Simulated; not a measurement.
**GeH: geometry relaxation**

The run: geometry relaxation of GeH, multiplicity 2. Method and program: B3LYP/def2-SVP, UKS.

Figures and captions count atoms from 1; the log counts them from 0 in places.

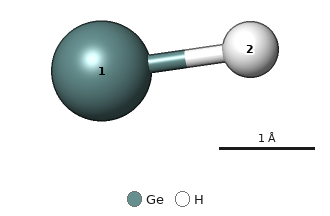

The input geometry (ball-and-stick view, seen at an oblique angle; atoms are numbered from 1 in the order of the input). Sticks mark near contacts. Bond lengths as drawn: Ge–H 1.60 Å.

### Input file
```yaml
crystal:
  periodic: [false, false, false]
  atoms:
    - {symbol: Ge, position_ang: [1.261400, -1.756200, 0.134200]}
    - {symbol: H, position_ang: [2.400800, -1.515100, 1.238000]}
basis:
  gaussian: {orbitals: def2-SVP}
magnetization: {spin_polarized: true, initial_magnetization: 1}
hamiltonian: {xc: {name: B3LYP}}
relax: {}
```

Run on 1 thread of Arm Neoverse V2, 24 GiB of memory available, shared host.

Run as:
```bash
dft run job.yaml --threads 1 --pin off --max-ram 3480MiB --events-out events.jsonl --progress --plain --runs-dir runs
```

### What the program printed
```
The last accepted step is kept in runs//last_step.txt (removed where the run ends without a failure and the disk answers)
Functional definition: B3LYP
  name "B3LYP"
  parameter a0 = 0.2
  parameter ax = 0.72
  parameter ac = 0.81
  exchange = (1 - a0 - ax)*slater_x + ax*b88_x + a0*exact_x
  correlation = (1 - ac)*vwn_rpa_c + ac*lyp_c
392 factors; integrals over basis functions are off by at most 2.5e-4 eV
mean field evaluation 1: about -56526.2911 eV, gradient 8.9e0 eV
mean field evaluation 2: about -56526.4448 eV, gradient 7.7e0 eV
mean field evaluation 4: about -56526.6235 eV, gradient 2.1e-1 eV
mean field evaluation 8: about -56526.6241 eV, gradient 3.0e-3 eV
mean field evaluation 16: about -56526.6244 eV, gradient 5.3e-2 eV
mean field -56526.62413887 eV, -2077.3151219816 hartree, gradient 6.2e-5 eV, S^2 0.752330; 1 other end points of the search recorded, 0 dependent functions left out
the calculation of the forces begins
reference -56526.62430628 eV, -2077.3151281338 hartree; 17, 16 occupied and 20, 21 virtual orbitals, 392 factors
relax step   1: F+E_penalty+E_count = -56526.62413887 eV  Δ(F+E_penalty+E_count) = +0.000e0 eV  max|allowed force component| = 5.764e-2 eV/Å  Δτ_max = 0.0000 Å  (41 SCF iters, accepted)
these checks for a lower state are left out or cut short: starts, cluster_reference, orbital_swaps, neighbouring_geometries, increment
392 factors; integrals over basis functions are off by at most 2.5e-4 eV
mean field -56526.62438856 eV, -2077.3151311574 hartree, gradient 7.5e-5 eV, S^2 0.752334; 0 other end points of the search recorded, 0 dependent functions left out
the calculation of the forces begins
reference -56526.62455599 eV, -2077.3151373103 hartree; 17, 16 occupied and 20, 21 virtual orbitals, 392 factors
relax step   2: F+E_penalty+E_count = -56526.62438856 eV  Δ(F+E_penalty+E_count) = -2.497e-4 eV  max|allowed force component| = 6.018e-3 eV/Å  Δτ_max = 0.0028 Å  (22 SCF iters, accepted)
392 factors; integrals over basis functions are off by at most 2.5e-4 eV
mean field evaluation 32: about -56526.6237 eV, gradient 2.2e-1 eV
mean field -56526.62438856 eV, -2077.3151311574 hartree, gradient 7.5e-5 eV, S^2 0.752334; 2 other end points of the search recorded, 0 dependent functions left out
the calculation of the forces begins
reference -56526.62455599 eV, -2077.3151373103 hartree; 17, 16 occupied and 20, 21 virtual orbitals, 392 factors
Total energy: -56526.62455599 eV, -2077.3151373103 hartree
Atom 0 at     1.259419    -1.756619     0.132281 Å, force    -0.006018    -0.001273    -0.005830 eV/Å
Atom 1 at     2.402781    -1.514681     1.239919 Å, force     0.006018     0.001273     0.005830 eV/Å
Dipole moment:    -0.015025    -0.003179    -0.014555 e Å
```

### Trajectory as extended XYZ (Å, eV, eV/Å), 2 frames, from step=1 to step=2
```
2
Properties=species:S:1:pos:R:3:forces:R:3 step=1 energy=-56526.62414
Ge    1.2614   -1.7562    0.1342   -0.0576  -0.0122  -0.0558
H     2.4008   -1.5151    1.2380    0.0576   0.0122   0.0558
2
Properties=species:S:1:pos:R:3:forces:R:3 step=2 energy=-56526.62439
Ge    1.2594   -1.7566    0.1323   -0.0060  -0.0013  -0.0058
H     2.4028   -1.5147    1.2399    0.0060   0.0013   0.0058
```

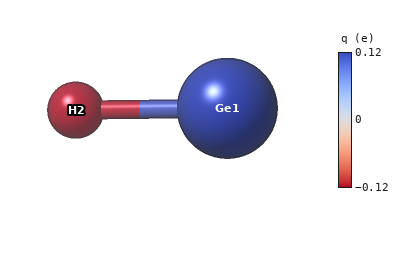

Mulliken charges, as the colour of each atom (ball-and-stick view, seen on its broad side; atoms are numbered from 1 in the order of the input). By element: Ge +0.12 and H −0.12 e.

### Key numbers

| quantity | value |
| --- | --- |
| outcome | converged |
| total energy | −2077.315137 hartree |
| basis functions | 37 |
| largest force | 0.008 eV/Å |
| ⟨S²⟩ | 0.752 |
| SCF solution under orbital rotations | stable |
| dipole moment | 0.10 D |
| wall time | 2.4 s |
| peak memory | 0.092 GiB |
